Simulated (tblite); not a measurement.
Run report: BSiH$_{2}$F$_{3}$, property calculation

- system: BSiH$_{2}$F$_{3}$, SMILES B[Si](F)(F)F
- method: GFN2-xTB, R-SCC (tblite 0.8.0)

The geometry comes from this level: PBE0-D4/def2-TZVP.

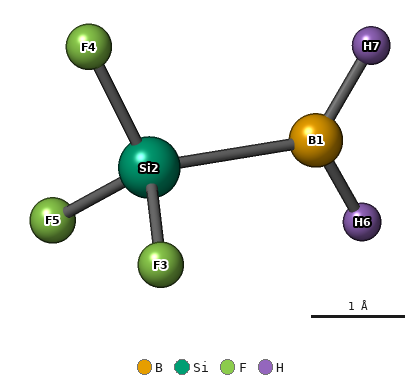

**Figure 1.** The structure as given in the input (ball-and-stick view, seen at a tilt; atoms are numbered from 1 in the order of the input).

Input file (job.py)
```python
import json
import numpy as np
from tblite.interface import Calculator

symbols = ["B", "Si", "F", "F", "F", "H", "H"]
numbers = np.array([5, 14, 9, 9, 9, 1, 1])
positions = np.array([  # bohr
    [0.448621, -2.200964, 0.621720],
    [-0.294797, 1.358713, -0.432747],
    [2.233278, 2.708544, -1.290305],
    [-2.213247, 1.592661, -2.711379],
    [-1.459435, 2.950807, 1.813759],
    [1.622708, -2.566626, 2.510312],
    [-0.221476, -3.971637, -0.597531],
])

tb = Calculator("GFN2-xTB", numbers, positions, charge=0, uhf=0)
tb.add("bond-orders")
tb.add("molecular-multipoles")
result = tb.singlepoint()

thr = 0.3
print(f"Total energy: {result.get('energy') * 2625.4996:.8f} kJ/mol")
eps = np.atleast_2d(result.get("orbital-energies")) * 27.211386
occ = np.atleast_2d(result.get("orbital-occupations"))
filled = occ.sum(axis=0) if eps.shape[0] == 1 else occ[0]
homo = np.nonzero(filled > 0.5)[0].max()
print("  MO   occupation   energy/eV")
for i in range(max(0, homo - 4), min(eps.shape[1], homo + 5)):
    print(f"{i + 1:4d} {filled[i]:10.4f} {eps[0, i]:12.4f}")
mu = result.get("dipole") * 2.541746
print(f"Dipole moment: {np.linalg.norm(mu):.4f} D, components " + " ".join(f"{c:.4f}" for c in mu))
q = result.get("charges")
print("atom     charge    atomic energy/Eh")
for i, (s, e) in enumerate(zip(symbols, result.get("energies"))):
    print(f"{s:<2}{i + 1:<3} {q[i]:9.4f} {e:14.6f}")
bo = result.get("bond-orders")
bo = bo[..., 0] if bo.ndim == 3 else bo
print("Bond orders above {}:".format(thr))
for i in range(len(symbols)):
    for k in range(i):
        if bo[i, k] > thr:
            print(f"  {symbols[k]}{k + 1}-{symbols[i]}{i + 1}  {bo[i, k]:.3f}")
print("traceless quadrupole (xx xy yy xz yz zz, e bohr^2):", np.round(result.get("quadrupole"), 4))
out = {k: np.asarray(result.get(k)).tolist() for k in ("energy", "gradient", "charges", "dipole", "orbital-energies", "orbital-occupations", "bond-orders", "energies", "quadrupole")}
out.update(symbols=symbols, positions=(positions * 0.529177210903).tolist())
json.dump(out, open("results.json", "w"))
```

Run on 1 thread of Arm Neoverse V1, 24 GiB of memory available, shared host.

Run as:
```bash
python job.py
```

The program's output
```
------------------------------------------------------------
  cycle        total energy    energy error   density error
------------------------------------------------------------
      1     -18.05709460296  -1.8126784E+01   4.4344161E-01
      2     -18.32063285698  -2.6353825E-01   2.4538961E-01
      3     -18.31932898535   1.3038716E-03   1.2272770E-01
      4     -18.33472241520  -1.5393430E-02   2.9755805E-02
      5     -18.34007330561  -5.3508904E-03   1.3573330E-02
      6     -18.34026614640  -1.9284079E-04   2.9365419E-03
      7     -18.34026153319   4.6132109E-06   2.3887675E-03
      8     -18.34026667013  -5.1369356E-06   6.1088738E-04
      9     -18.34026785224  -1.1821100E-06   4.4620444E-04
     10     -18.34026847000  -6.1776421E-07   3.3263806E-05
     11     -18.34026846897   1.0348344E-09   2.9596764E-05
     12     -18.34026847168  -2.7160318E-09   8.7149684E-06
------------------------------------------------------------

 total:                                   0.003 sec
Total energy: -48152.36753629 kJ/mol
  MO   occupation   energy/eV
  11     2.0000     -14.2457
  12     2.0000     -14.2184
  13     2.0000     -14.2105
  14     2.0000     -12.7703
  15     2.0000     -11.8701
  16     0.0000      -8.7714
  17     0.0000      -4.2543
  18     0.0000      -3.4045
  19     0.0000      -2.4922
Dipole moment: 2.3931 D, components 0.3985 -2.2692 0.6471
atom     charge    atomic energy/Eh
B 1      0.1829      -1.184729
Si2      0.6542      -1.926994
F 3     -0.2456      -4.742400
F 4     -0.2409      -4.740010
F 5     -0.2434      -4.741320
H 6     -0.0534      -0.502224
H 7     -0.0538      -0.502592
Bond orders above 0.3:
  B1-Si2  0.872
  Si2-F3  1.105
  Si2-F4  1.109
  Si2-F5  1.107
  B1-H6  0.994
  B1-H7  0.996
traceless quadrupole (xx xy yy xz yz zz, e bohr^2): [ 0.843   0.3833 -0.743  -0.4987  0.324  -0.1   ]
```

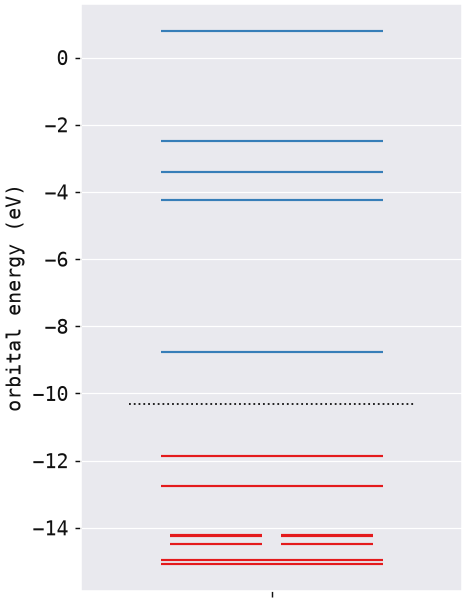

**Figure 2.** Orbital energies near the frontier; the dotted line parts filled from empty levels, and levels within 0.02 eV of each other stand side by side. Highest filled −11.87 eV, lowest empty −8.77 eV, 3.10 eV apart.

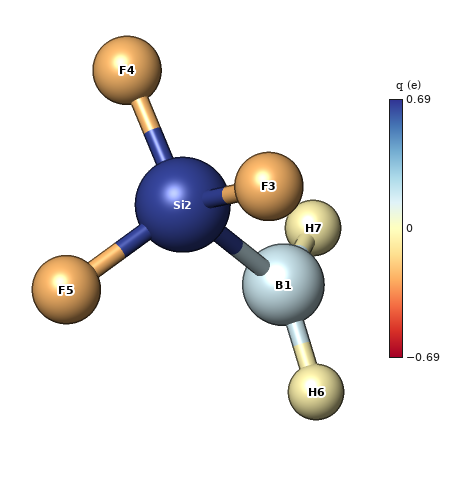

**Figure 3.** Mulliken charges, as the colour of each atom (ball-and-stick view, seen at a tilt; atoms are numbered from 1 in the order of the input). By element: B +0.18, Si +0.65, F −0.25 to −0.24 and H −0.05 e.

Summary

```json
{"quantity": "outcome", "value": "converged"}
{"quantity": "total energy", "value": "−18.340268 hartree"}
{"quantity": "basis functions", "value": "27"}
{"quantity": "largest force", "value": "2.393 eV/Å"}
{"quantity": "HOMO", "value": "−11.87 eV"}
{"quantity": "LUMO", "value": "−8.77 eV"}
{"quantity": "dipole moment", "value": "2.39 D"}
{"quantity": "peak memory", "value": "0.041 GiB"}
```

Time and hardware: the tblite run behind this (7 atoms in its input) needed 0.18 s of wall time on one thread of Arm Neoverse V1. The machine was shared with other jobs, which can slow a run.
